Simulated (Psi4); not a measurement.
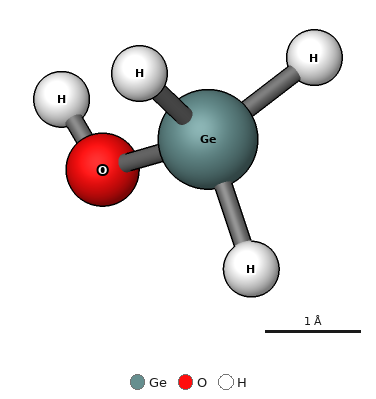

*The input geometry (ball-and-stick view, seen at a tilt). Sticks mark near contacts.*

GeH4O: single-point calculation

- system: GeH4O (Ge(OH)H3), SMILES [H][Ge]([H])([H])[OH]
- method: CCD/def2-SVP, RHF, sfX2C (Psi4 1.11)

The geometry comes from this level: GFN2-xTB.

Input (calc.in):
```
memory 1600 MB

molecule {
  Ge
  O 1 R2
  H 2 R3 1 A3
  H 1 R4 2 A4 3 D4
  H 1 R5 4 A5 2 D5
  H 1 R6 5 A6 4 D6

  R2 = 1.734303
  R3 = 0.95431
  A3 = 118.40994
  R4 = 1.501683
  A4 = 109.48985
  D4 = 60.70233
  R5 = 1.500123
  A5 = 110.13208
  D5 = 120.35373
  R6 = 1.486336
  A6 = 112.50452
  D6 = -126.61093
  units angstrom
  symmetry c1
  no_reorient
  no_com
}

set basis def2-SVP
set cc_type cd
set scf_type cd
set relativistic x2c

result, w = energy('ccd', return_wfn=True)
print_variables()
```

Command:
```bash
psi4 -n 1 calc.in calc.out
```

The program's output:
```
Psi4 1.11 release

Relativistic analytic gradients are not implemented yet, re-routing to finite differences.

   => Loading Basis Set <=

    Name: DEF2-SVP
    Role: ORBITAL
    Keyword: BASIS

         ---------------------------------------------------------
                                   SCF
                              RHF Reference
                        1 Threads,   1525 MiB Core
         ---------------------------------------------------------

  ==> Geometry <==

    Molecular point group: c1
    Full point group: C1

    Geometry (in Angstrom), charge = 0, multiplicity = 1:

       Center              X                  Y                   Z               Mass
    ------------   -----------------  -----------------  -----------------  -----------------
         GE          -0.000027059784     0.008426526784    -0.304625343048    73.921177761000
         O           -0.000027059784     0.008426526784     1.429677656952    15.994914619570
         H           -0.000027059784    -0.830952146209     1.883716222961     1.007825032230
         H           -1.234589179771    -0.684311410048    -0.805646655225     1.007825032230
         H            1.226294968243    -0.697121860184    -0.803328433426     1.007825032230
         H            0.010735489989     1.460587895537    -0.621336933489     1.007825032230

  Running in c1 symmetry.

  Rotational constants: A =      2.47173  B =      0.35179  C =      0.34660 [cm^-1]
  Rotational constants: A =  74100.69861  B =  10546.28624  C =  10390.89616 [MHz]
  Nuclear repulsion =  129.770604272585217

  Charge       = 0
  Multiplicity = 1
  Electrons    = 44
  Nalpha       = 22
  Nbeta        = 22

  ==> Algorithm <==

  SCF Algorithm Type is CD.
  DIIS enabled.
  MOM disabled.
  Fractional occupation disabled.
  Guess Type is SAD.
  Energy threshold   = 1.00e-08
  Density threshold  = 1.00e-08
  Integral threshold = 1.00e-12

  ==> Primary Basis <==

  Basis Set: DEF2-SVP
    Blend: DEF2-SVP
    Number of shells: 30
    Number of basis functions: 66
    Number of Cartesian functions: 70
    Spherical Harmonics?: true
    Max angular momentum: 2

   => Loading Basis Set <=

    Name: (DEF2-SVP AUX)
    Role: DECON
    Keyword: BASIS_RELATIVISTIC

  ==> Integral Setup <==

  ==> CDJK: Cholesky-decomposed J/K Matrices <==

    J tasked:                     Yes
    K tasked:                     Yes
    wK tasked:                     No
    Integrals threads:              1
    Memory [MiB]:                1144
    Algorithm:                   Core
    Integral Cache:              SAVE
    Schwarz Cutoff:             1E-12
    Cholesky tolerance:      1.00E-04
    No. Cholesky vectors:         324

 OEINTS: Using relativistic (X2C) overlap, kinetic, and potential integrals.
         ------------------------------------------------------------
         Spin-Free X2C Integrals at the One-Electron Level (SFX2C-1e)
         ------------------------------------------------------------

  ==> X2C Options <==

    Computational Basis: DEF2-SVP
    X2C Basis: (DEF2-SVP AUX)
    The X2C Hamiltonian will be computed in the X2C Basis

    Comparing only 66 out of 126 elements of H_Dirac

    The 1-norm of |H_X2C - H_Dirac| is: 388.406191029611

    WARNING: The X2C and Dirac Hamiltonians have substatially different eigenvalues!
             This is probably caused by the recontraction of the basis set.

  Minimum eigenvalue in the overlap matrix is 1.6178287628E-02.
  Reciprocal condition number of the overlap matrix is 3.8293408832E-03.
    Using symmetric orthogonalization.

  ==> Pre-Iterations <==

  SCF Guess: Superposition of Atomic Densities via on-the-fly atomic UHF (no occupation information).

   -------------------------
    Irrep   Nso     Nmo
   -------------------------
     A         66      66
   -------------------------
    Total      66      66
   -------------------------

  ==> Iterations <==

                        Total Energy        Delta E     RMS |[F,P]|

   @RHF iter SAD: -2165.26724662361949   -2.16527e+03   0.00000e+00
   @RHF iter   1: -2168.34343762955677   -3.07619e+00   3.17381e-02 DIIS/ADIIS
   @RHF iter   2: -2168.97075648698137   -6.27319e-01   2.48479e-02 DIIS/ADIIS
   @RHF iter   3: -2169.41055393078614   -4.39797e-01   2.20515e-03 DIIS/ADIIS
   @RHF iter   4: -2169.41582406583802   -5.27014e-03   2.90815e-04 DIIS/ADIIS
   @RHF iter   5: -2169.41604185977803   -2.17794e-04   1.20800e-04 DIIS/ADIIS
   @RHF iter   6: -2169.41608044222721   -3.85824e-05   2.62154e-05 DIIS
   @RHF iter   7: -2169.41608416454892   -3.72232e-06   6.74819e-06 DIIS
   @RHF iter   8: -2169.41608445638985   -2.91841e-07   1.33366e-06 DIIS
   @RHF iter   9: -2169.41608446708597   -1.06961e-08   1.91793e-07 DIIS
   @RHF iter  10: -2169.41608446731789   -2.31921e-10   3.29301e-08 DIIS
   @RHF iter  11: -2169.41608446732926   -1.13687e-11   5.96438e-09 DIIS
  Energy and wave function converged.

  ==> Post-Iterations <==

    Orbital Energies [Eh]
    ---------------------

    Doubly Occupied:

       1A   -409.927573     2A    -53.401747     3A    -46.769527
       4A    -46.769367     5A    -46.769319     6A    -20.550305
       7A     -7.374506     8A     -5.244884     9A     -5.243156
      10A     -5.242945    11A     -1.636985    12A     -1.629789
      13A     -1.629113    14A     -1.624389    15A     -1.624178
      16A     -1.293760    17A     -0.765151    18A     -0.635664
      19A     -0.535768    20A     -0.525236    21A     -0.467301
      22A     -0.446232

    Virtual:

      23A      0.139934    24A      0.203615    25A      0.213689
      26A      0.216477    27A      0.240500    28A      0.331266
      29A      0.426970    30A      0.430213    31A      0.564946
      32A      0.571474    33A      0.584864    34A      0.639642
      35A      0.644515    36A      0.736677    37A      0.908259
      38A      1.047176    39A      1.110565    40A      1.127391
      41A      1.319996    42A      1.334127    43A      1.428705
      44A      1.523121    45A      1.617932    46A      1.683744
      47A      1.769194    48A      1.863802    49A      1.872840
      50A      2.007364    51A      2.036617    52A      2.094193
      53A      2.178572    54A      2.181469    55A      2.219279
      56A      2.590504    57A      2.771463    58A      2.785075
      59A      2.835020    60A      3.089897    61A      3.135557
      62A      3.142602    63A      3.269799    64A      3.367898
      65A      3.628062    66A      4.125719

    Final Occupation by Irrep:
              A
    DOCC [    22 ]
    NA   [    22 ]
    NB   [    22 ]

  @RHF Final Energy: -2169.41608446732926

   => Energetics <=

    Nuclear Repulsion Energy =            129.7706042725852171
    One-Electron Energy =               -3278.1595856944459229
    Two-Electron Energy =                 978.9728969545311656
    Total Energy =                      -2169.4160844673292559

Computation Completed

Properties will be evaluated at   0.000000,   0.000000,   0.000000 [a0]

Properties computed using the SCF density matrix

 Multipole Moments:

 ------------------------------------------------------------------------------------
     Multipole            Electronic (a.u.)      Nuclear  (a.u.)        Total (a.u.)
 ------------------------------------------------------------------------------------

 L = 1.  Multiply by 2.5417464519 to convert [e a0] to [Debye]
 Dipole X            :         -0.0032662            0.0025168           -0.0007494
 Dipole Y            :          0.2181931           -0.7837383           -0.5655452
 Dipole Z            :         -2.8421332            2.5375516           -0.3045816
 Magnitude           :                                                    0.6423487

 ------------------------------------------------------------------------------------

	total time  =          4 seconds =       0.07 minutes

  Module DFOCC Options:
  ----------------------------------------------------------------------------
  ACTIVE                        => (empty)
  BASIS_RELATIVISTIC            => (empty)
  BENCH                         => (empty)
  CC_DIIS_MAX_VECS              => (empty)
  CC_DIIS_MIN_VECS              => (empty)
  CC_LAMBDA                     => (empty)
  CC_MAXITER                    => (empty)
  CC_TYPE                       => CD              !
  CHOLESKY                      => TRUE            !
  CHOLESKY_TOLERANCE            => (empty)
  CI_TYPE                       => (empty)
  COMPUT_S2                     => (empty)
  CUBEPROP_BASIS_FUNCTIONS      => (empty)
  CUBEPROP_FILEPATH             => (empty)
  CUBEPROP_ISOCONTOUR_THRESHOLD => (empty)
  CUBEPROP_ORBITALS             => (empty)
  CUBEPROP_TASKS                => (empty)
  CUBIC_BASIS_TOLERANCE         => (empty)
  CUBIC_BLOCK_MAX_POINTS        => (empty)
  CUBIC_GRID_OVERAGE            => (empty)
  CUBIC_GRID_SPACING            => (empty)
  CUTOFF                        => (empty)
  DDX                           => (empty)
  DEBUG                         => (empty)
  DERTYPE                       => (empty)
  DF_BASIS_CC                   => (empty)
  DIE_IF_NOT_CONVERGED          => (empty)
  DKH_ORDER                     => (empty)
  DOCC                          => (empty)
  DO_DIIS                       => (empty)
  DO_LEVEL_SHIFT                => (empty)
  DO_SCS                        => FALSE           !
  DO_SOS                        => FALSE           !
  E3_SCALE                      => (empty)
  EKT_IP                        => (empty)
  EXTERNAL_POTENTIAL_SYMMETRY   => (empty)
  E_CONVERGENCE                 => 1e-06           !
  FREEZE_CORE                   => (empty)
  FREEZE_CORE_POLICY            => (empty)
  FROZEN_DOCC                   => (empty)
  FROZEN_UOCC                   => (empty)
  HESS_TYPE                     => (empty)
  INTEGRAL_CUTOFF               => (empty)
  INTEGRAL_PACKAGE              => (empty)
  LEVEL_SHIFT                   => (empty)
  LINEQ_SOLVER                  => (empty)
  LITERAL_CFOUR                 => (empty)
  LS_THC_BASIS_TOLERANCE        => (empty)
  LS_THC_DF                     => (empty)
  LS_THC_PRUNING_SCHEME         => (empty)
  LS_THC_RADIAL_POINTS          => (empty)
  LS_THC_SPHERICAL_POINTS       => (empty)
  LS_THC_S_EPSILON              => (empty)
  LS_THC_WEIGHTS_TOLERANCE      => (empty)
  MAT_NUM_COLUMN_PRINT          => (empty)
  MAX_MOGRAD_CONVERGENCE        => (empty)
  MAX_RADIAL_MOMENT             => (empty)
  MBIS_D_CONVERGENCE            => (empty)
  MBIS_MAXITER                  => (empty)
  MBIS_PRUNING_SCHEME           => (empty)
  MBIS_RADIAL_POINTS            => (empty)
  MBIS_SPHERICAL_POINTS         => (empty)
  MOLDEN_WITH_VIRTUAL           => (empty)
  MOLDEN_WRITE                  => (empty)
  MO_DIIS_NUM_VECS              => (empty)
  MO_MAXITER                    => (empty)
  MO_STEP_MAX                   => (empty)
  MP2_AMP_TYPE                  => (empty)
  MP2_OS_SCALE                  => (empty)
  MP2_SOS_SCALE                 => (empty)
  MP2_SOS_SCALE2                => (empty)
  MP2_SS_SCALE                  => (empty)
  MP2_TYPE                      => (empty)
  MP_TYPE                       => (empty)
  NAT_ORBS                      => FALSE           !
  NUM_FROZEN_DOCC               => (empty)
  NUM_FROZEN_UOCC               => (empty)
  NUM_GPUS                      => (empty)
  OCC_ORBS_PRINT                => (empty)
  OEPROP                        => (empty)
  OO_SCALE                      => (empty)
  OPT_METHOD                    => (empty)
  ORBITAL_OPTIMIZER_PACKAGE     => (empty)
  ORB_OPT                       => FALSE           !
  ORB_RESP_SOLVER               => (empty)
  ORTH_TYPE                     => (empty)
  PARENT_SYMMETRY               => (empty)
  PCG_BETA_TYPE                 => (empty)
  PCG_CONVERGENCE               => (empty)
  PCG_MAXITER                   => (empty)
  PCM                           => (empty)
  PE                            => (empty)
  PPL_TYPE                      => (empty)
  PRINT                         => (empty)
  PRINT_NOONS                   => (empty)
  PROPERTIES                    => (empty)
  PROPERTIES_ORIGIN             => (empty)
  PUREAM                        => (empty)
  QCHF                          => (empty)
  QC_MODULE                     => (empty)
  RAS1                          => (empty)
  RAS2                          => (empty)
  RAS3                          => (empty)
  RAS4                          => (empty)
  READ_SCF_3INDEX               => (empty)
  REGULARIZATION                => (empty)
  REG_PARAM                     => (empty)
  RELATIVISTIC                  => X2C             !
  REMP_A                        => (empty)
  RESTRICTED_DOCC               => (empty)
  RESTRICTED_UOCC               => (empty)
  RMS_MOGRAD_CONVERGENCE        => (empty)
  R_CONVERGENCE                 => (empty)
  SCF_TYPE                      => CD              !
  SCREENING                     => (empty)
  SCS_TYPE                      => (empty)
  SOCC                          => (empty)
  SOS_TYPE                      => (empty)
  TRIPLES_IABC_TYPE             => (empty)
  WFN                           => (empty)
  WFN_TYPE                      => DF-CCD          !
  WRITER_FILE_LABEL             => (empty)
  ZORA_BASIS_TOLERANCE          => (empty)
  ZORA_NR_DEBUG                 => (empty)
  ZORA_PRUNING_SCHEME           => (empty)
  ZORA_RADIAL_POINTS            => (empty)
  ZORA_SPHERICAL_POINTS         => (empty)

	For this residual convergence, default PCG convergence is:     1.00e-07
	For this energy convergence, default residual convergence is:     3.16e-07

 ==============================================================================
 ==============================================================================
 ==============================================================================

                       CD-CCD

 ==============================================================================
 ==============================================================================
 ==============================================================================

	MO spaces...

	 FC   OCC   VIR   FV
	----------------------
	  0   22    44    0
	Reading Cholesky vectors from disk ...
	Cholesky decomposition threshold: 1.00e-04
	Number of Cholesky vectors:     324

	Total memory requirement for DF+CC int:     36.97 MB
	Memory for high mem Wabef algorithm   :     24.85 MB
	I will use the HIGH_MEM Wabef algorithm!

	Computing CD-MP2 energy ...
	=======================================================================
	Nuclear Repulsion Energy (a.u.)    :   129.77060427258522
	CD-HF Energy (a.u.)                : -2169.41608446732926
	REF Energy (a.u.)                  : -2169.41608446732926
	CD-MP2 Correlation Energy (a.u.)   :    -0.47201192024954
	CD-MP2 Total Energy (a.u.)         : -2169.88809638757857
	=======================================================================

 ==============================================================================
 ================ Performing DF-CCD iterations... =============================
 ==============================================================================

  Iter       E_corr                  DE                 T2 RMS
  ----   ----------------      ----------------       ----------
   1      -0.4635958532          0.0084160671         5.14e-05
   2      -0.4759110491         -0.0123151960         1.53e-05
   3      -0.4757906569          0.0001203922         3.62e-06
   4      -0.4758326184         -0.0000419615         7.84e-07
   5      -0.4758675607         -0.0000349423         2.17e-07
   6      -0.4758705631         -0.0000030024         4.90e-08
   7      -0.4758701221          0.0000004409         1.25e-08

 ==============================================================================
 ===================== DF-CCD ITERATIONS ARE CONVERGED ========================
 ==============================================================================

	=======================================================================
	================ CCD FINAL RESULTS ====================================
	=======================================================================
	Nuclear Repulsion Energy (a.u.)    :   129.77060427258522
	SCF Energy (a.u.)                  : -2169.41608446732926
	REF Energy (a.u.)                  : -2169.41608446732926
	CD-CCD Correlation Energy (a.u.)   :    -0.47587012212688
	CD-CCD Total Energy (a.u.)         : -2169.89195458945596
	=======================================================================

	total time  =          8 seconds =       0.13 minutes

  Variable Map:
  ----------------------------------------------------------------------------
  "CCD CORRELATION ENERGY"        =>      -0.475870122127
  "CCD DOUBLES ENERGY"            =>      -0.475870122127
  "CCD SINGLES ENERGY"            =>       0.000000000000
  "CCD TOTAL ENERGY"              =>   -2169.891954589456
  "CURRENT CORRELATION ENERGY"    =>      -0.475870122127
  "CURRENT ENERGY"                =>   -2169.891954589456
  "CURRENT REFERENCE ENERGY"      =>   -2169.416084467329
  "DD SOLVATION ENERGY"           =>       0.000000000000
  "HF KINETIC ENERGY"             =>    2098.711904558436
  "HF POTENTIAL ENERGY"           =>   -4268.127989025766
  "HF TOTAL ENERGY"               =>   -2169.416084467329
  "HF VIRIAL RATIO"               =>       2.033689321414
  "MP2 CORRELATION ENERGY"        =>      -0.472011920249
  "MP2 DOUBLES ENERGY"            =>      -0.472011920250
  "MP2 SINGLES ENERGY"            =>       0.000000000000
  "MP2 TOTAL ENERGY"              =>   -2169.888096387579
  "NAUX (SCF)"                    =>     324.000000000000
  "NUCLEAR REPULSION ENERGY"      =>     129.770604272585
  "ONE-ELECTRON ENERGY"           =>   -3278.159585694446
  "PCM POLARIZATION ENERGY"       =>       0.000000000000
  "PE ENERGY"                     =>       0.000000000000
  "SCF ITERATION ENERGY"          =>   -2169.416084467329
  "SCF ITERATIONS"                =>      11.000000000000
  "SCF TOTAL ENERGY"              =>   -2169.416084467329
  "SCS(N)-MP2 CORRELATION ENERGY" =>    2169.416084467329
  "SCS(N)-MP2 TOTAL ENERGY"       =>       0.000000000000
  "SCS-MP2 CORRELATION ENERGY"    =>    2169.416084467329
  "SCS-MP2 TOTAL ENERGY"          =>       0.000000000000
  "SOS-MP2 CORRELATION ENERGY"    =>    2169.416084467329
  "SOS-MP2 TOTAL ENERGY"          =>       0.000000000000
  "TWO-ELECTRON ENERGY"           =>     978.972896954531

  Array Variable Map:
  ----------------------------------------------------------------------------
  "CURRENT DIPOLE"                =>      -0.000749449304 ... -0.304581565608 1 by 3
  "SCF DIPOLE"                    =>      -0.000749449304 ... -0.304581565608 1 by 3
  "SCF TOTAL ENERGIES"            =>   -2165.267246623619 ... -2169.416084467329 1 by 12

    Psi4 run time: 0:00:11.78
```

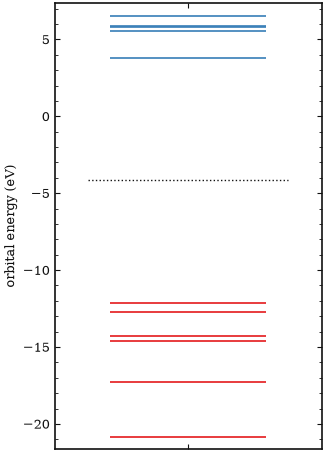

*Orbital energies near the frontier (SCF reference); the dotted line parts filled from empty levels, and levels within 0.02 eV of each other stand side by side.*

Highest filled −12.14 eV, lowest empty 3.81 eV, 15.95 eV apart.

Key numbers:

- outcome: converged
- total energy: −2169.891955 hartree
- SCF energy: −2169.416084 hartree
- MP2 energy: −2169.888096 hartree
- correlation energy: −0.475870 hartree
- basis functions: 66
- HOMO of the SCF reference: −12.14 eV
- LUMO of the SCF reference: 3.81 eV
- hardware: 1 thread of AMD EPYC (Zen 3), 64 GiB of memory available, shared host
- wall time: 14 s
- peak memory: 0.23 GiB
